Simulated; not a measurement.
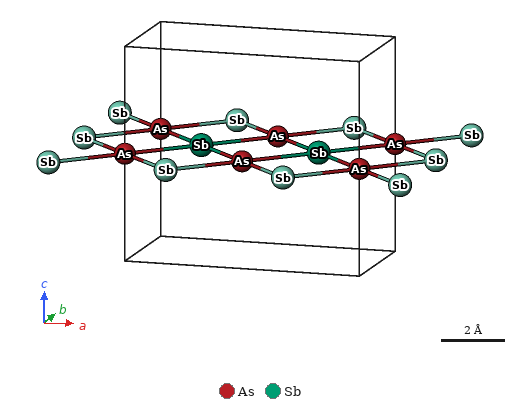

Fig. 1: The structure (ball-and-stick view of the 2 × 1 repeat of the cell, with the vacuum cut short, seen slightly off an axis; neighbours outside the cell are drawn fainter).

Single-point calculation, with input and output: SbAs

- system: SbAs (slab, 2 atoms in the cell)
- method: DFT, PBE, all-electron LAPW, no spin polarisation

## Input file
```yaml
crystal:
  lattice:
    - [3.9082840806, 0.0, 0.0]
    - [0.0, 3.9082840806, 0.0]
    - [0.0, 0.0, 16.0]
  atoms:
    - { symbol: As, position: [0.0, 0.0, 0.5] }
    - { symbol: Sb, position: [0.5, 0.5, 0.5] }
kpoints:
  mp_grid: { grid: [9, 9, 1], shift: [0.5, 0.5, 0.0] }
  band_path:
    path:
      - [0.0, 0.0, 0.0]
      - [0.0, 0.5, 0.0]
      - [0.5, 0.5, 0.0]
      - [0.0, 0.0, 0.0]
      - [0.0, 0.0, 0.5]
      - [0.0, 0.5, 0.5]
      - [0.5, 0.5, 0.5]
      - [0.0, 0.0, 0.5]
      - [0.0, 0.5, 0.0]
    npoints: 8
scf:
  occupations: { method: fermi_dirac, width: 0.02 }
  mixing: { preconditioner: kerker }
hamiltonian:
  xc: pbe
  pseudopotentials:
    kind: all_electron
    lapw: { basis_error: 0.001 }
    relativity: none
output:
  forces: true
  stress: true
  eigenvalues: true
efield:
  axis: 3
  amplitude: 0
  dipole_correction: true
```

Run on 2 threads of AMD EPYC (Zen 3), 189 GiB of memory available, shared host.

Command:
```bash
dft run input.yaml --threads 2 --pin off --max-ram 4096MiB --backend cpu --events-out ev --progress --plain --runs-dir out
```

## The program's output
```
LAPW: plane waves up to 7.971 Å⁻¹, error target 1.0e-3 eV per atom; As in spheres of 1.339 Å, 23 of its electrons in bands, Dirac shells []; Sb in spheres of 1.424 Å, 23 of its electrons in bands, Dirac shells [] (how accurate: hamiltonian.pseudopotentials.lapw.basis_error, Limitations)
Engine: dft, x86_64-unknown-linux-gnu
Pseudopotentials: kind: all_electron
Pseudopotential: As, LAPW, valence charge 23, lapw/all_electron/none/As, Schrödinger's equation, point nucleus
Pseudopotential: Sb, LAPW, valence charge 23, lapw/all_electron/none/Sb, Schrödinger's equation, point nucleus
Functional definition: PBE
  parameter kappa = 0.804
  parameter beta = 0.06672455060314922
  exchange = pbe_x(kappa = kappa, mu = beta*pi^2/3)
  correlation = pbe_c(beta = beta)
Crystal: 2 atoms, lattice volume = 244.395 Å³
Basis set: ecut = 242.0735479579498 eV, 2021 PW (Γ), exchange–correlation at level 2
Bands: 28, of which v1, the nominal top of the filled ones, is band 23 counted from 1 (22 counted from 0)
Symmetry: 8 space group operations
k-points: 15 of 81
Non-local potential: As, projectors of the file, none
Non-local potential: Sb, projectors of the file, none
Initial density: superposition of atomic densities (neutral atoms: chi_scale 0, normalization atom)
Initial wavefunctions: plane waves of lowest kinetic energy (no species holds an atomic orbital)
Functional: x = pbe(κ = 0.804, μ = 0.2195149727645171), c = pbe(β = 0.06672455060314922)
iter 1 solved again at ethr=9.21e-4 eV; its pass at ethr=1.00e-1 eV (dr2=4.24e-1 eV) is discarded
SCF iter   1: F=—  HF=-232688.729951 eV  |F-HF|=—  |Δ(HF+E_count)|=         —  Δρ=8.54e-3  dr2=4.25e-1  ethr=9.21e-4  p=-0.000 e·Å  D=-5.67e-15 V/Å  ΔV_dip=0.00 eV  dr2_dipole=5.71e-28  V_vac-E_F(+/−)=5.08/5.08 eV  ⟨swp⟩=3.7  Hψ=2713  notcnv=0
efield: sawtooth ramp at fractional position 0.9500 (placed from the atoms, in the widest stretch of the axis that holds none; the zero of the levels goes with the place), width 0.1000; the density the first Hamiltonian is built on has a dipole p = 0.000 e·Å; the dipole correction subtracts the counter field D = 3.03e-14 V/Å, which shifts the + side's vacuum level by -0.00 eV against the − side's; the planar-averaged density in the ramp window peaks in size at 7.4e-7 e/Å³
SCF iter   2: F=—  HF=-232688.645927 eV  |F-HF|=—  |Δ(HF+E_count)|=   8.40e-2  Δρ=3.63e-3  dr2=6.86e-2  ethr=9.21e-4  p=0.000 e·Å  D=5.89e-14 V/Å  ΔV_dip=-0.00 eV  dr2_dipole=1.16e-26  V_vac-E_F(+/−)=5.15/5.15 eV  ⟨swp⟩=2.0  Hψ=1275  notcnv=0  κ⁻¹=1.0e0(r=1)
SCF iter   3: F=—  HF=-232688.641113 eV  |F-HF|=—  |Δ(HF+E_count)|=   4.81e-3  Δρ=2.11e-3  dr2=3.25e-2  ethr=1.49e-4  p=0.000 e·Å  D=6.12e-14 V/Å  ΔV_dip=-0.00 eV  dr2_dipole=7.76e-27  V_vac-E_F(+/−)=5.15/5.15 eV  ⟨swp⟩=2.4  Hψ=1285  notcnv=0  κ⁻¹=2.7e-2(r=2)
SCF iter   4: F=—  HF=-232688.637611 eV  |F-HF|=—  |Δ(HF+E_count)|=   3.50e-3  Δρ=6.77e-4  dr2=1.08e-2  ethr=7.06e-5  p=0.000 e·Å  D=5.85e-14 V/Å  ΔV_dip=-0.00 eV  dr2_dipole=5.09e-27  V_vac-E_F(+/−)=5.13/5.13 eV  ⟨swp⟩=2.9  Hψ=1297  notcnv=0  κ⁻¹=5.4e-3(r=3)
SCF iter   5: F=—  HF=-232688.635773 eV  |F-HF|=—  |Δ(HF+E_count)|=   1.84e-3  Δρ=5.09e-4  dr2=7.04e-3  ethr=2.35e-5  p=0.000 e·Å  D=6.40e-14 V/Å  ΔV_dip=-0.00 eV  dr2_dipole=6.25e-27  V_vac-E_F(+/−)=5.10/5.10 eV  ⟨swp⟩=2.4  Hψ=1280  notcnv=0  κ⁻¹=1.7e-3(r=4)
SCF iter   6: F=—  HF=-232688.633909 eV  |F-HF|=—  |Δ(HF+E_count)|=   1.86e-3  Δρ=3.32e-4  dr2=3.99e-3  ethr=1.53e-5  p=0.000 e·Å  D=6.27e-14 V/Å  ΔV_dip=-0.00 eV  dr2_dipole=5.49e-27  V_vac-E_F(+/−)=5.05/5.06 eV  ⟨swp⟩=2.7  Hψ=1295  notcnv=0  κ⁻¹=4.5e-4(r=5)
SCF iter   7: F=—  HF=-232688.631918 eV  |F-HF|=—  |Δ(HF+E_count)|=   1.99e-3  Δρ=2.55e-4  dr2=2.30e-3  ethr=8.67e-6  p=0.000 e·Å  D=6.49e-14 V/Å  ΔV_dip=-0.00 eV  dr2_dipole=4.39e-27  V_vac-E_F(+/−)=5.01/5.01 eV  ⟨swp⟩=3.5  Hψ=1360  notcnv=0  κ⁻¹=1.4e-4(r=6)
SCF iter   8: F=—  HF=-232688.630980 eV  |F-HF|=—  |Δ(HF+E_count)|=   9.39e-4  Δρ=1.96e-4  dr2=1.68e-3  ethr=5.00e-6  p=0.000 e·Å  D=5.97e-14 V/Å  ΔV_dip=-0.00 eV  dr2_dipole=3.91e-27  V_vac-E_F(+/−)=4.98/4.98 eV  ⟨swp⟩=3.3  Hψ=1305  notcnv=0  κ⁻¹=3.5e-5(r=7)
SCF iter   9: F=—  HF=-232688.630647 eV  |F-HF|=—  |Δ(HF+E_count)|=   3.33e-4  Δρ=1.46e-4  dr2=1.04e-3  ethr=3.65e-6  p=0.000 e·Å  D=6.64e-14 V/Å  ΔV_dip=-0.00 eV  dr2_dipole=4.92e-27  V_vac-E_F(+/−)=4.94/4.94 eV  ⟨swp⟩=4.0  Hψ=1382  notcnv=0  defer=1  κ⁻¹=2.9e-6(r=8)
SCF iter  10: F=—  HF=-232688.629461 eV  |F-HF|=—  |Δ(HF+E_count)|=   1.19e-3  Δρ=1.20e-4  dr2=7.37e-4  ethr=2.27e-6  p=0.000 e·Å  D=6.30e-14 V/Å  ΔV_dip=-0.00 eV  dr2_dipole=4.20e-27  V_vac-E_F(+/−)=4.90/4.90 eV  ⟨swp⟩=4.1  Hψ=1386  notcnv=0  defer=7  κ⁻¹=2.8e-4(r=8)
SCF iter  11: F=—  HF=-232688.629575 eV  |F-HF|=—  |Δ(HF+E_count)|=   1.15e-4  Δρ=1.06e-4  dr2=6.16e-4  ethr=1.60e-6  p=0.000 e·Å  D=6.13e-14 V/Å  ΔV_dip=-0.00 eV  dr2_dipole=3.54e-27  V_vac-E_F(+/−)=4.88/4.88 eV  ⟨swp⟩=3.7  Hψ=1300  notcnv=0  κ⁻¹=3.1e-4(r=8)
SCF iter  12: F=—  HF=-232688.631042 eV  |F-HF|=—  |Δ(HF+E_count)|=   1.47e-3  Δρ=1.03e-4  dr2=3.39e-4  ethr=1.34e-6  p=0.000 e·Å  D=6.14e-14 V/Å  ΔV_dip=-0.00 eV  dr2_dipole=3.46e-27  V_vac-E_F(+/−)=4.83/4.84 eV  ⟨swp⟩=4.1  Hψ=1385  notcnv=0  κ⁻¹=1.6e-3(r=8)
SCF iter  13: F=—  HF=-232688.631348 eV  |F-HF|=—  |Δ(HF+E_count)|=   3.06e-4  Δρ=9.75e-5  dr2=2.53e-4  ethr=7.36e-7  p=0.000 e·Å  D=5.56e-14 V/Å  ΔV_dip=-0.00 eV  dr2_dipole=2.61e-27  V_vac-E_F(+/−)=4.81/4.82 eV  ⟨swp⟩=3.1  Hψ=1308  notcnv=0  κ⁻¹=1.9e-3(r=8)
SCF iter  14: F=—  HF=-232688.632139 eV  |F-HF|=—  |Δ(HF+E_count)|=   7.91e-4  Δρ=8.44e-5  dr2=8.43e-5  ethr=5.51e-7  p=0.000 e·Å  D=5.23e-14 V/Å  ΔV_dip=-0.00 eV  dr2_dipole=3.55e-27  V_vac-E_F(+/−)=4.77/4.77 eV  ⟨swp⟩=4.0  Hψ=1380  notcnv=0  defer=2  κ⁻¹=5.1e-4(r=8)
SCF iter  15: F=—  HF=-232688.632569 eV  |F-HF|=—  |Δ(HF+E_count)|=   4.30e-4  Δρ=5.95e-5  dr2=2.90e-5  ethr=1.83e-7  p=0.000 e·Å  D=4.16e-14 V/Å  ΔV_dip=-0.00 eV  dr2_dipole=3.34e-28  V_vac-E_F(+/−)=4.75/4.75 eV  ⟨swp⟩=3.8  Hψ=1341  notcnv=0  defer=1  κ⁻¹=2.3e-3(r=8)
SCF iter  16: F=—  HF=-232688.632757 eV  |F-HF|=—  |Δ(HF+E_count)|=   1.88e-4  Δρ=4.31e-5  dr2=1.35e-5  ethr=6.30e-8  p=0.000 e·Å  D=4.09e-14 V/Å  ΔV_dip=-0.00 eV  dr2_dipole=1.63e-27  V_vac-E_F(+/−)=4.74/4.74 eV  ⟨swp⟩=3.0  Hψ=1292  notcnv=0  κ⁻¹=2.1e-3(r=8)
iter 17 solved again at ethr=2.44e-9 eV; its pass at ethr=2.94e-8 eV (dr2=1.12e-6 eV) is discarded
SCF iter  17: F=—  HF=-232688.633009 eV  |F-HF|=—  |Δ(HF+E_count)|=   2.52e-4  Δρ=1.44e-5  dr2=1.12e-6  ethr=2.44e-9  p=0.000 e·Å  D=4.20e-14 V/Å  ΔV_dip=-0.00 eV  dr2_dipole=1.47e-27  V_vac-E_F(+/−)=4.73/4.73 eV  ⟨swp⟩=2.0  Hψ=2209  notcnv=0  κ⁻¹=1.7e-3(r=8)
SCF iter  18: F=—  HF=-232688.633056 eV  |F-HF|=—  |Δ(HF+E_count)|=   4.67e-5  Δρ=9.10e-6  dr2=3.22e-7  ethr=2.44e-9  p=0.000 e·Å  D=3.82e-14 V/Å  ΔV_dip=-0.00 eV  dr2_dipole=1.15e-27  V_vac-E_F(+/−)=4.73/4.73 eV  ⟨swp⟩=3.0  Hψ=1259  notcnv=0  κ⁻¹=8.8e-4(r=8)
SCF iter  19: F=—  HF=-232688.633074 eV  |F-HF|=—  |Δ(HF+E_count)|=   1.83e-5  Δρ=5.03e-6  dr2=1.06e-7  ethr=6.99e-10  p=0.000 e·Å  D=4.39e-14 V/Å  ΔV_dip=-0.00 eV  dr2_dipole=1.92e-27  V_vac-E_F(+/−)=4.73/4.73 eV  ⟨swp⟩=3.0  Hψ=1233  notcnv=0  κ⁻¹=3.1e-4(r=8)
iter 20 met the thresholds in force, and the SCF goes on: an eigenvalue changes by 36.65 meV, over its tolerance of 10.00 meV (output.eigenvalues, Limitations)
SCF iter  20: F=-232688.633091 eV  HF=-232688.633087 eV  |F-HF|=3.78e-6  |Δ(HF+E_count)|=   1.30e-5  Δρ=1.43e-6  dr2=1.40e-8  ethr=2.31e-10  p=0.000 e·Å  D=4.71e-14 V/Å  ΔV_dip=-0.00 eV  dr2_dipole=2.14e-27  V_vac-E_F(+/−)=4.73/4.73 eV  ⟨swp⟩=3.7  Hψ=1306  notcnv=0  κ⁻¹=2.2e-5(r=8)
iter 21 met the thresholds in force, and the SCF goes on: an eigenvalue changes by 12.25 meV, over its tolerance of 10.00 meV (output.eigenvalues, Limitations)
SCF iter  21: F=-232688.633091 eV  HF=-232688.633090 eV  |F-HF|=5.12e-7  |Δ(HF+E_count)|=   3.28e-6  Δρ=6.08e-7  dr2=2.32e-9  ethr=3.04e-11  p=0.000 e·Å  D=4.05e-14 V/Å  ΔV_dip=-0.00 eV  dr2_dipole=1.26e-27  V_vac-E_F(+/−)=4.73/4.73 eV  ⟨swp⟩=3.7  Hψ=1298  notcnv=0
Mixer restart at iter 21: flushing history
SCF iter  22: F=-232688.633091 eV  HF=-232688.633091 eV  |F-HF|=8.73e-11  |Δ(HF+E_count)|=   5.15e-7  Δρ=1.33e-7  dr2=1.17e-10  ethr=5.05e-12  p=0.000 e·Å  D=5.67e-14 V/Å  ΔV_dip=-0.00 eV  dr2_dipole=5.27e-27  V_vac-E_F(+/−)=4.73/4.73 eV  ⟨swp⟩=3.9  Hψ=1326  notcnv=0
SCF 1 converged in 22 iterations: F = -232688.633091 eV  dr2 = 1.17e-10
```

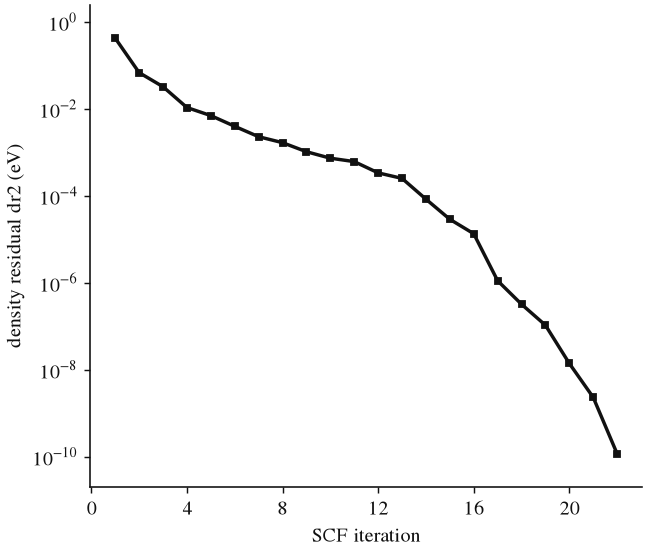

Fig. 2: Convergence of the self-consistent field: density residual dr2 against the SCF iteration. The residual falls at every step.

```
NSCF: frozen V_eff on 65 k-points
efield: sawtooth ramp at fractional position 0.9500 (kept from the solve that this one continues, or follows in the run), width 0.1000; the density the first Hamiltonian is built on has a dipole p = 0.000 e·Å; the dipole correction subtracts the counter field D = 9.04e-14 V/Å, which shifts the + side's vacuum level by -0.00 eV against the − side's; the planar-averaged density in the ramp window peaks in size at 9.4e-8 e/Å³
SCF converged after 22 iterations
Stability not checked: this state was not tested for a lower state beside it, because the mixer in use, unlike msr1, does not test its closes by its own steps (another_mixer; see scf.mixing.algorithm and scf.lower_state_search)
an eigenvalue changed by more than its tolerance at an iteration that met the thresholds in force, so the SCF went on 2 times, its first undamped step at iteration 21: the last check found none over its tolerance
Free energy (F): -232688.633091 eV
Harris-Foulkes:  -232688.633091 eV  (|F-HF|=8.73e-11)
Internal energy: -232688.629618 eV  (E = F + TS)
E sigma→0 (E₀):  -232688.631354 eV
Entropy (-TS):   -0.003473 eV (-1.736 meV/atom)
Fermi energy:    -1.199285 eV
Dipole field:    D = 0.000000 V/Å  (p = 0.000000 e·Å, saw-weighted, corrected)
Work function:   Φ+ = 4.7328 eV   Φ− = 4.7328 eV
Levels:          The Fermi level and band energies are counted from a zero that moves with the ramp; work functions are not
--- Per-component energies (eV) ---
  E_band       = -2740.616487
  E_kinetic    = 232583.937754
  E_xc         = -6764.380903
  E_efield     = 0.000000  (sawtooth field / dipole correction)
  E_electrostatic = -458508.186469  (all electrons and nuclei)
  E_smearing   = -0.003473  (= −TS)
  E_closure    = 0.000000  (closes the sum)
  E_atoms      = -232680.853287  (free atoms, spherical and without spin; not in F)
  Σ components = -232688.633091   (vs F -232688.633091, Δ=0.00e0)
  Basis errors (estimates in eV, not in F): energy 4.9e-4 per atom: plane waves 4.5e-4 (2.7e-4 summed), levels above the bands 1.1e-115, relativity 0.0e0, radial functions 3.5e-5, core shells 6.7e-9; eigenvalues (radial functions only) 1.6e-6; not estimated: angular momenta, meshes, grids; target (lapw.basis_error) 1.0e-3; muffin-tin radii As 1.339 Å, Sb 1.424 Å
--- Forces (eV/Å), atoms counted from 1 ---
  atom   1  As     0.00000000     0.00000000    -0.00000000
  atom   2  Sb    -0.00000000     0.00000000     0.00000000
  max |Σ_I F_I| component: 4.39e-13 eV/Å
--- Stress (GPa, compression-positive) ---
        0.268554       0.000000       0.000000
        0.000000       0.268554       0.000000
        0.000000       0.000000       0.000625
  P = ⅓ Tr σ = 0.1792 GPa (1.792 kbar)
--- Band table (eV; the first three rows and the last of 15) ---
  k-point 0: bands = ["-180.1342", "-134.5919", "-128.4930", "-128.4930", "-128.4421", "-96.2081", "-96.2081", "-96.1941", "-37.9818", "-37.9738", "-37.9248", "-37.9248", "-37.9166", "-32.0721", "-32.0699", "-32.0487", "-32.0357", "-32.0357", "-13.5254", "-5.9878", "-4.4514", "-4.2606", "-3.4436", "1.3826", "2.2093", "2.5585", "3.4508", "3.8804"]
  k-point 1: bands = ["-180.1342", "-134.5919", "-128.4930", "-128.4930", "-128.4421", "-96.2081", "-96.2081", "-96.1941", "-37.9814", "-37.9734", "-37.9248", "-37.9247", "-37.9164", "-32.0720", "-32.0703", "-32.0477", "-32.0364", "-32.0357", "-13.3072", "-7.1684", "-4.2196", "-4.1822", "-2.3371", "0.8164", "2.3965", "2.5622", "3.3924", "3.6757"]
  k-point 2: bands = ["-180.1342", "-134.5919", "-128.4930", "-128.4930", "-128.4421", "-96.2081", "-96.2081", "-96.1941", "-37.9809", "-37.9729", "-37.9249", "-37.9247", "-37.9161", "-32.0752", "-32.0678", "-32.0458", "-32.0375", "-32.0357", "-12.8826", "-8.5250", "-3.7619", "-3.6960", "-1.3375", "-0.1331", "0.9368", "2.8437", "3.1549", "4.1363"]
  k-point 14: bands = ["-180.1342", "-134.5919", "-128.4930", "-128.4930", "-128.4421", "-96.2081", "-96.2081", "-96.1941", "-37.9817", "-37.9710", "-37.9251", "-37.9251", "-37.9159", "-32.0844", "-32.0544", "-32.0391", "-32.0382", "-32.0382", "-10.8294", "-8.5954", "-6.8205", "-6.8205", "-1.6314", "-1.1101", "3.3740", "3.3740", "6.6928", "6.7352"]
```

## Results in brief

| quantity | value |
| --- | --- |
| outcome | converged |
| electrons in bands (core shells apart) | 46 |
| free energy | −232688.6331 eV |
| Fermi energy | −1.199 eV |
| largest force (length of the vector) | under 0.001 eV/Å |
| wall time | 2.5 min (CPU time 3.1 min) |
| peak memory | 0.65 GiB |

Settings chosen away from the usual ones: scf.mixing.preconditioner = "kerker", kpoints.mp_grid.shift = [0.5, 0.5, 0.0].
